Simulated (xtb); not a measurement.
# CuNH4O: property calculation

System: CuNH4O, multiplicity 3.
Method: GFN2-xTB, GBSA solvent ether (xtb 6.7.1).

The geometry comes from this level: GFN2-xTB.

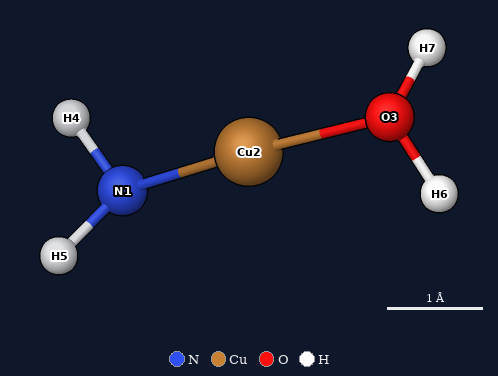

*The structure (ball-and-stick view, seen at a tilt; atoms are numbered from 1 in the order of the input). Sticks mark near contacts.*

Bond lengths as drawn: Cu–N 1.77 Å, Cu–O 1.86 Å, H–N 1.01 Å and H–O 0.97 Å.

## The input (struc.tmol)
```
$coord
     -2.068078476268      2.265535959030     -1.040256437084  n
     -0.001662958990     -0.039022844474      0.229091498088  cu
      2.171427598024     -2.578266735394      1.322751595454  o
     -1.482830295471      4.083395799136     -1.023381182791  h
     -3.866077294804      2.275381432139     -0.397144842351  h
      1.511535235304     -3.998339226267      0.363658895423  h
      3.735686192205     -2.008684384171      0.545242678738  h
$end
```

Command:
```bash
xtb struc.tmol --vfukui -u 2 --norestart --gbsa ether > struc.out 2> xtb.err
```

## Log
```
* xtb version 6.7.1
   ID    Z sym.   atoms
    1    7 n      1
    2   29 cu     2
    3    8 o      3
    4    1 h      4-7

           -------------------------------------------------
          |                Calculation Setup                |
           -------------------------------------------------

          program call               : xtb struc.tmol --vfukui -u 2 --norestart --gbsa ether
          coordinate file            : struc.tmol
          omp threads                :                     1

           -------------------------------------------------
          |                 G F N 2 - x T B                 |
           -------------------------------------------------

      * Hamiltonian:
        H0-scaling (s, p, d)           1.850000    2.230000    2.230000
        zeta-weighting                 0.500000
      * Dispersion:
        s8                             2.700000
        a1                             0.520000
        a2                             5.000000
        s9                             5.000000
      * Repulsion:
        kExp                           1.500000    1.000000
        rExp                           1.000000
      * Coulomb:
        alpha                          2.000000
        third order                    shell-resolved
        anisotropic                    true
        a3                             3.000000
        a5                             4.000000
        cn-shift                       1.200000
        cn-exp                         4.000000
        max-rad                        5.000000

      * Solvation model:               GBSA
        Solvent                        ether
        Parameter file                 internal GFN2-xTB/GBSA
        Dielectric constant                4.3300E+00
        Reference state                gsolv [1 M gas/solution]
        Free energy shift                  3.7347E-03 Eh       2.3435E+00 kcal/mol
        Temperature                        2.9815E+02 K
        Density                            7.1300E-01 kg/L
        Solvent mass                       7.4120E+01 g/mol
        Interaction kernel             Still
        Born radius scaling (c1)           1.4462E+00
        Born radii integrator          GBOBC
        Born offset                        1.3707E-03 a0       2.5902E-03 AA
        H-bond correction              true
        Ion screening                  false
        Surface tension                    1.0000E-05 Eh       1.5569E+01 dyn/cm
        Grid points                               230 per atom

          ...................................................
          :                      SETUP                      :
          :.................................................:
          :  # basis functions                  22          :
          :  # atomic orbitals                  21          :
          :  # shells                           11          :
          :  # electrons                        26          :
          :  max. iterations                   250          :
          :  Hamiltonian                  GFN2-xTB          :
          :  restarted?                      false          :
          :  GBSA solvation                   true          :
          :  PC potential                    false          :
          :  electronic temp.          300.0000000     K    :
          :  accuracy                    1.0000000          :
          :  -> integral cutoff          0.2500000E+02      :
          :  -> integral neglect         0.1000000E-07      :
          :  -> SCF convergence          0.1000000E-05 Eh   :
          :  -> wf. convergence          0.1000000E-03 e    :
          :  Broyden damping             0.4000000          :
          :  net charge                          0          :
          :  unpaired electrons                  2          :
          ...................................................

 iter      E             dE          RMSdq      gap      omega  full diag
   1    -12.6354717 -0.126355E+02  0.104E+01    0.18       0.0  T
   2    -12.7086198 -0.731481E-01  0.996E+00    0.85       1.0  T
   3    -12.7489069 -0.402871E-01  0.723E+00    1.39       1.0  T
   4    -12.6017231  0.147184E+00  0.593E+00    3.01       1.0  T
   5    -12.7687593 -0.167036E+00  0.867E-01    3.03       1.0  T
   6    -12.7659366  0.282271E-02  0.110E+00    2.93       1.0  T
   7    -12.7480067  0.179299E-01  0.218E+00    2.97       1.0  T
   8    -12.7687921 -0.207854E-01  0.679E-01    2.96       1.0  T
   9    -12.7702796 -0.148753E-02  0.245E-01    2.95       1.0  T
  10    -12.7696554  0.624244E-03  0.436E-01    2.95       1.0  T
  11    -12.7695742  0.812022E-04  0.420E-01    2.95       1.0  T
  12    -12.7702840 -0.709851E-03  0.127E-01    2.94       1.0  T
  13    -12.7703559 -0.719164E-04  0.494E-02    2.94       1.0  T
  14    -12.7703525  0.345789E-05  0.492E-02    2.94       1.0  T
  15    -12.7703599 -0.739002E-05  0.305E-02    2.94       1.2  T
  16    -12.7703629 -0.299543E-05  0.212E-02    2.94       1.8  T
  17    -12.7703625  0.356299E-06  0.216E-02    2.94       1.7  T
  18    -12.7703638 -0.127523E-05  0.110E-02    2.94       3.4  T
  19    -12.7703633  0.524875E-06  0.149E-02    2.94       2.5  T
  20    -12.7703630  0.225947E-06  0.165E-02    2.94       2.3  T
  21    -12.7703643 -0.129829E-05  0.235E-03    2.94      16.1  T
  22    -12.7703643  0.387690E-07  0.358E-03    2.94      10.6  T
  23    -12.7703644 -0.560522E-07  0.888E-04    2.94      42.6  T
  24    -12.7703644 -0.178692E-08  0.403E-04    2.94      93.8  T

   *** convergence criteria satisfied after 24 iterations ***

         #    Occupation            Energy/Eh            Energy/eV
      -------------------------------------------------------------
         1        2.0000           -0.7511444             -20.4397
       ...           ...                  ...                  ...
         8        2.0000           -0.4453954             -12.1198
         9        2.0000           -0.4250588             -11.5664
        10        2.0000           -0.4188856             -11.3985
        11        2.0000           -0.4071513             -11.0792
        12        1.9955           -0.3881408             -10.5618
        13        1.0045           -0.3778786             -10.2826
        14        1.0000           -0.2504343              -6.8147 (HOMO)
        15                         -0.1423234              -3.8728 (LUMO)
        16                         -0.0892460              -2.4285
        17                          0.0606073               1.6492
        18                          0.2008029               5.4641
        19                          0.2130089               5.7963
       ...                                ...                  ...
        21                          0.4069126              11.0727
      -------------------------------------------------------------
                  HL-Gap            0.1081108 Eh            2.9418 eV
             Fermi-level           -0.2896943 Eh           -7.8830 eV

 transition dipole moment (au) for excitation:          13          14
     X       Y       Z
  -0.0274  -0.0018  -0.0055  total (au/Debye):    0.028   0.071
 dE (eV)             :    3.468
 oscillator strength :  0.94432E-04

 SCC (total)                   0 d,  0 h,  0 min,  0.005 sec
 SCC setup                      ...        0 min,  0.000 sec (  3.409%)
 Dispersion                     ...        0 min,  0.000 sec (  0.566%)
 classical contributions        ...        0 min,  0.000 sec (  0.118%)
 integral evaluation            ...        0 min,  0.000 sec (  7.709%)
 iterations                     ...        0 min,  0.003 sec ( 65.502%)
 molecular gradient             ...        0 min,  0.001 sec ( 11.468%)
 printout                       ...        0 min,  0.001 sec ( 10.949%)

         :::::::::::::::::::::::::::::::::::::::::::::::::::::
         ::                     SUMMARY                     ::
         :::::::::::::::::::::::::::::::::::::::::::::::::::::
         :: total energy             -12.695634739538 Eh    ::
         :: w/o Gsasa/hb/shift       -12.681668412482 Eh    ::
         :: gradient norm              0.048754309067 Eh/a0 ::
         :: HOMO-LUMO gap              2.941845733895 eV    ::
         ::.................................................::
         :: SCC energy               -12.770364328893 Eh    ::
         :: -> isotropic ES            0.002119700270 Eh    ::
         :: -> anisotropic ES          0.004961949754 Eh    ::
         :: -> anisotropic XC         -0.050140244798 Eh    ::
         :: -> dispersion             -0.001913035430 Eh    ::
         :: -> Gsolv                  -0.024756401509 Eh    ::
         ::    -> Gelec               -0.010790074454 Eh    ::
         ::    -> Gsasa               -0.006386305204 Eh    ::
         ::    -> Ghb                 -0.011314703615 Eh    ::
         ::    -> Gshift               0.003734681763 Eh    ::
         :: repulsion energy           0.074729589355 Eh    ::
         :: add. restraining           0.000000000000 Eh    ::
         :: total charge               0.000000000009 e     ::
         :::::::::::::::::::::::::::::::::::::::::::::::::::::

Fukui index Calculation

Run single point for reduced species

 iter      E             dE          RMSdq      gap      omega  full diag
   1    -13.0280236 -0.130280E+02  0.358E+00    2.94       0.0  T
   2    -13.0470039 -0.189803E-01  0.225E+00    2.76       1.0  T
   3    -13.0541473 -0.714343E-02  0.194E+00    2.59       1.0  T
   4    -13.0555403 -0.139293E-02  0.118E+00    2.48       1.0  T
   5    -13.0569381 -0.139787E-02  0.454E-01    2.33       1.0  T
   6    -13.0569990 -0.608472E-04  0.122E-01    2.34       1.0  T
   7    -13.0570091 -0.100720E-04  0.693E-02    2.35       1.0  T
   8    -13.0570109 -0.179321E-05  0.565E-02    2.35       1.0  T
   9    -13.0570131 -0.219511E-05  0.317E-02    2.35       1.2  T
  10    -13.0570140 -0.965052E-06  0.254E-02    2.35       1.5  T
  11    -13.0570151 -0.108305E-05  0.228E-02    2.35       1.7  T
  12    -13.0570156 -0.539996E-06  0.224E-02    2.35       1.7  T
  13    -13.0570184 -0.275018E-05  0.211E-02    2.35       1.8  T
  14    -13.0570226 -0.425684E-05  0.215E-02    2.35       1.8  T
  15    -13.0570230 -0.383186E-06  0.180E-02    2.35       2.1  T
  16    -13.0570295 -0.643295E-05  0.892E-02    2.37       1.0  T
  17    -13.0570293  0.116295E-06  0.274E-02    2.36       1.4  T
  18    -13.0570291  0.244646E-06  0.987E-02    2.38       1.0  T
  19    -13.0570300 -0.911089E-06  0.284E-02    2.36       1.3  T
  20    -13.0570300  0.538759E-07  0.365E-02    2.36       1.0  T
  21    -13.0570300 -0.163397E-07  0.266E-02    2.36       1.4  T
  22    -13.0570300 -0.403710E-07  0.180E-02    2.36       2.1  T
  23    -13.0570300 -0.191621E-07  0.101E-02    2.35       3.8  T
  24    -13.0570300 -0.424156E-08  0.587E-03    2.35       6.4  T
  25    -13.0570300 -0.217613E-08  0.229E-03    2.35      16.5  T
  26    -13.0570300 -0.840224E-09  0.952E-05    2.35     397.1  T
  27    -13.0570300 -0.251532E-10  0.209E-04    2.35     181.1  T
     SCC iter.                  ...        0 min,  0.003 sec
     gradient                   ...        0 min,  0.001 sec

Run single point for oxidized species

 iter      E             dE          RMSdq      gap      omega  full diag
   1    -12.5467517 -0.125468E+02  0.925E+00    3.47       0.0  T
   2    -12.5412069  0.554480E-02  0.843E+00    5.40       1.0  T
   3    -12.5060425  0.351644E-01  0.457E+00    7.27       1.0  T
   4    -12.5861156 -0.800731E-01  0.232E+00    9.13       1.0  T
   5    -12.5926633 -0.654763E-02  0.130E+00    9.73       1.0  T
   6    -12.5928254 -0.162128E-03  0.108E+00    9.80       1.0  T
   7    -12.5932077 -0.382278E-03  0.450E-01    9.71       1.0  T
   8    -12.5932752 -0.675241E-04  0.241E-01    9.66       1.0  T
   9    -12.5933169 -0.416974E-04  0.128E-01    9.65       1.0  T
  10    -12.5933156  0.126694E-05  0.478E-02    9.64       1.0  T
  11    -12.5933216 -0.597940E-05  0.398E-02    9.64       1.0  T
  12    -12.5933219 -0.241511E-06  0.104E-02    9.64       3.6  T
  13    -12.5933223 -0.453443E-06  0.190E-03    9.64      19.9  T
  14    -12.5933223  0.628756E-08  0.202E-03    9.64      18.7  T
  15    -12.5933223 -0.107768E-07  0.382E-04    9.64      99.0  T
  16    -12.5933223 -0.280529E-09  0.302E-04    9.64     125.1  T
     SCC iter.                  ...        0 min,  0.002 sec
     gradient                   ...        0 min,  0.001 sec

Fukui functions:
     #        f(+)     f(-)     f(0)
     1n       0.148    0.045    0.096
     2cu      0.477    0.791    0.634
     3o       0.023   -0.031   -0.004
     4h       0.118    0.059    0.088
     5h       0.119    0.059    0.089
     6h       0.058    0.040    0.049
     7h       0.057    0.037    0.047

           -------------------------------------------------
          |                Property Printout                |
           -------------------------------------------------

    * Orbital Energies and Occupations

         #    Occupation            Energy/Eh            Energy/eV
      -------------------------------------------------------------
         1        2.0000           -0.7511444             -20.4397
         2        2.0000           -0.6274265             -17.0731
         3        2.0000           -0.6044056             -16.4467
         4        2.0000           -0.5863436             -15.9552
         5        2.0000           -0.5489204             -14.9369
         6        2.0000           -0.5074489             -13.8084
         7        2.0000           -0.4814886             -13.1020
         8        2.0000           -0.4453954             -12.1198
         9        2.0000           -0.4250588             -11.5664
        10        2.0000           -0.4188856             -11.3985
        11        2.0000           -0.4071513             -11.0792
        12        1.9955           -0.3881408             -10.5618
        13        1.0045           -0.3778786             -10.2826
        14        1.0000           -0.2504343              -6.8147 (HOMO)
        15                         -0.1423234              -3.8728 (LUMO)
        16                         -0.0892460              -2.4285
        17                          0.0606073               1.6492
        18                          0.2008029               5.4641
        19                          0.2130089               5.7963
        20                          0.2284110               6.2154
        21                          0.4069126              11.0727
      -------------------------------------------------------------
                  HL-Gap            0.1081108 Eh            2.9418 eV
             Fermi-level           -0.2896943 Eh           -7.8830 eV

     #   Z          covCN         q      C6AA      α(0)
     1   7          2.536    -0.404    30.512     8.203
     2  29          1.548    -0.280   154.189    28.275
     3   8          2.335    -0.435    21.492     6.261
     4   1          0.860     0.176     1.240     1.744
     5   1          0.860     0.174     1.246     1.749
     6   1          0.806     0.383     0.517     1.129
     7   1          0.806     0.386     0.511     1.123

 Mol. C6AA /au·bohr⁶  :        663.945154
 Mol. C8AA /au·bohr⁸  :      28596.719567
 Mol. α(0) /au        :         48.483873

Wiberg/Mayer (AO) data.
largest (>0.10) Wiberg bond orders for each atom

 ---------------------------------------------------------------------------
     #   Z sym  total        # sym  WBO       # sym  WBO       # sym  WBO
 ---------------------------------------------------------------------------
     1   7      3.250 --     2      1.331     5      0.950     4      0.950
     2  29      1.982 --     1      1.331     3      0.583
     3   8      2.273 --     6      0.838     7      0.834     2      0.583
     4   1      0.969 --     1      0.950
     5   1      0.969 --     1      0.950
     6   1      0.853 --     3      0.838
     7   1      0.851 --     3      0.834
 ---------------------------------------------------------------------------

Topologies differ in total number of bonds
Writing topology from bond orders to xtbtopo.mol

molecular dipole:
                 x           y           z       tot (Debye)
 q only:        0.976      -0.974      -0.119
   full:        1.234      -1.248      -0.001       4.461
molecular quadrupole (traceless):
                xx          xy          yy          xz          yz          zz
 q only:        2.620      -5.217       4.225      -0.883       0.853      -6.845
  q+dip:        3.210      -5.522       5.165      -1.824       1.691      -8.375
   full:        2.228      -7.804       5.316      -1.335       2.202      -7.544

           -------------------------------------------------
          | TOTAL ENERGY              -12.695634739538 Eh   |
          | GRADIENT NORM               0.048754309067 Eh/α |
          | HOMO-LUMO GAP               2.941845733895 eV   |
           -------------------------------------------------

------------------------------------------------------------------------
------------------------------------------------------------------------
 total:
 *  cpu-time:     0 d,  0 h,  0 min,  0.018 sec
 * ratio c/w:     1.000 speedup
 SCF:
 *  cpu-time:     0 d,  0 h,  0 min,  0.005 sec
 * ratio c/w:     1.000 speedup
```

## Standard error
```
normal termination of xtb
```

## Results in brief

| quantity | value |
| --- | --- |
| outcome | converged |
| electrons treated | 26 |
| total energy | −12.695635 hartree |
| dispersion energy | −0.001913 hartree |
| solvation energy | −0.024756 hartree |
| basis functions | 22 |
| dipole moment | 4.46 D |
| hardware | 1 thread of Arm Neoverse V1, 24 GiB of memory available, shared host |
| peak memory | 0.075 GiB |
